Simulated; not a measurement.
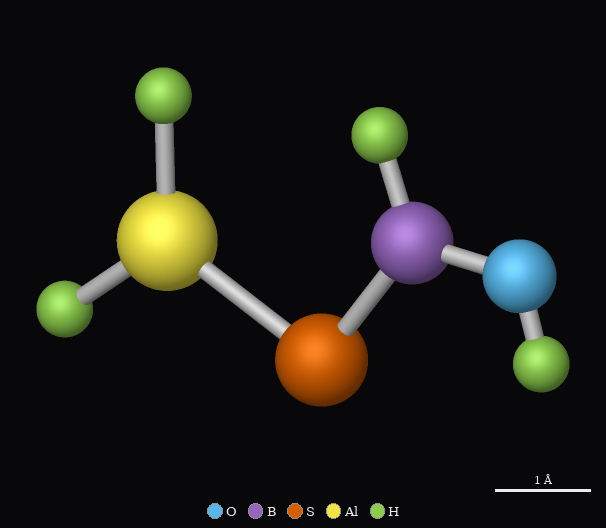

> Which formula does it have?

AlBH4OS, 8 atoms: 1 aluminium, 1 boron, 4 hydrogen, 1 oxygen and 1 sulfur.

> How many sets of symmetry-equivalent atoms are there?

8: 1 O, 1 B, 1 S, 1 Al, 1 H, 1 H, 1 H, 1 H.

> How many bonds of each kind are drawn?

2 Al–H, 1 B–O, 1 B–S, 1 O–H, 1 B–H, 1 Al–S. Sticks follow a distance rule.

> Which point group does it belong to?

Cs.

More results for the same structure follow; atom numbers are the same in all pictures, views and colours differ. Computed geometry: PBE0-D4/def2-TZVP optimisation. No frequency run is at hand to confirm it as a minimum.

### Shape

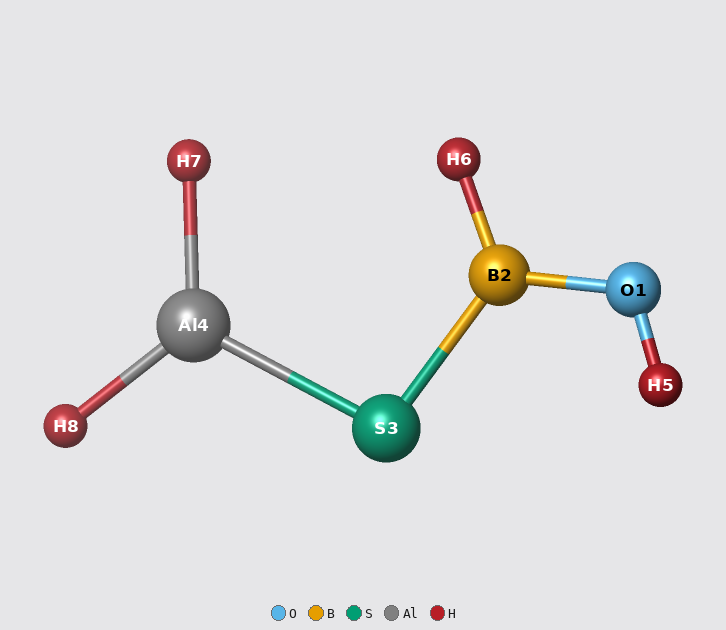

Numbered structure. No frequency run is at hand to confirm it as a minimum.

> What is the geometry at Al4?

Al4 has 3 neighbours (S3 at 2.19, H7 at 1.58, H8 at 1.58 Å); the arrangement is trigonal planar.

> What is the geometry at S3?

S3 has 2 neighbours (B2 at 1.83, Al4 at 2.19 Å); the arrangement is bent.

> What is the geometry at O1?

O1 has 2 neighbours (B2 at 1.35, H5 at 0.96 Å); the arrangement is bent.

> How are the neighbours of atom 2 arranged?

B2 has 3 neighbours (O1 at 1.35, S3 at 1.83, H6 at 1.19 Å); the arrangement is trigonal planar.

> What is the dihedral angle O1–B2–S3–Al4?

180° in size, that is anti.

### Electronic properties

No frequency run is at hand to confirm it as a minimum. Method: RKS r2SCAN-D4/def2-TZVPP.

> Give the dispersion correction at this level.

−3.6 kJ/mol.

### Dipole moment

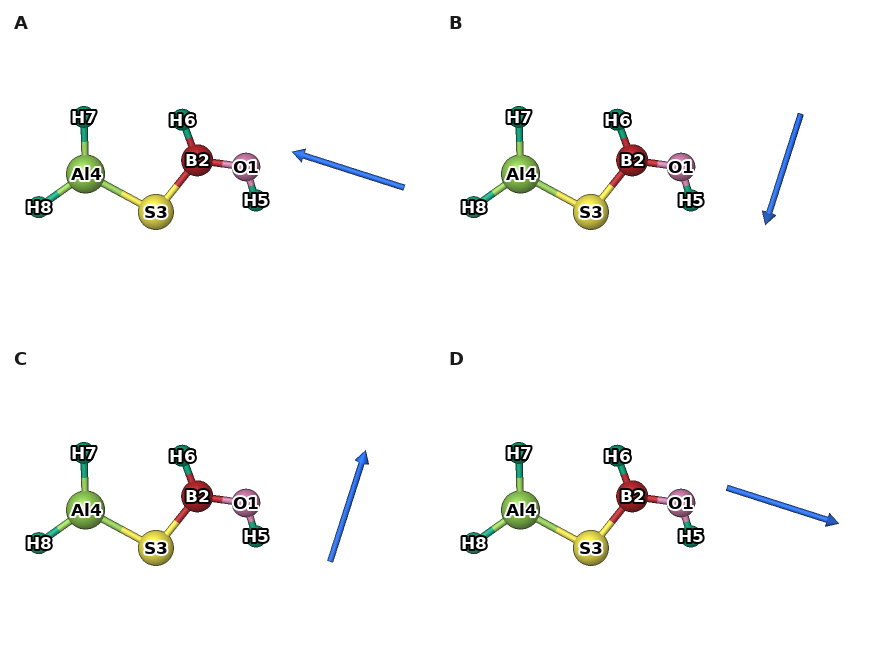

The same molecule four times, each with an arrow. No frequency run is at hand to confirm it as a minimum. Properties computed with RKS PBE0-D4/def2-TZVP.

> Which arrow points along the dipole moment, from the negative to the positive end?

B. The dipole moment is 0.65 D; it points from the side of H6 to the side of H8 (the outermost atoms at the two ends).

### Charges

The questions are on Mulliken charges. No frequency run is at hand to confirm it as a minimum. Method: RKS PBE0-D4/def2-TZVP.

> Which atom carries the highest charge (most positive or least negative)?

Al4 (0.34 e).

> And the lowest?

O1 (−0.37 e).

List the Mulliken charges.

| atom | value (e) |
| --- | --- |
| O1 | −0.37 |
| B2 | 0.12 |
| S3 | −0.29 |
| Al4 | 0.34 |
| H5 | 0.33 |
| H6 | 0.03 |
| H7 | −0.07 |
| H8 | −0.09 |

Mulliken values depend strongly on the basis set and can even reverse the polarity of a bond.

Wall times with 8 atoms in the input: r2SCAN-D4/def2-TZVPP, 2.8 s; PBE0-D4/def2-TZVP, 18 s. They ran on 2 threads of Intel Xeon 6975P-C. Launch command: `dft run in.yaml --threads 2 --pin off --events-out ev --progress --plain --max-ram 4352MiB`. This isn't a like-for-like benchmark. The hosts were shared, and the program was a development build.
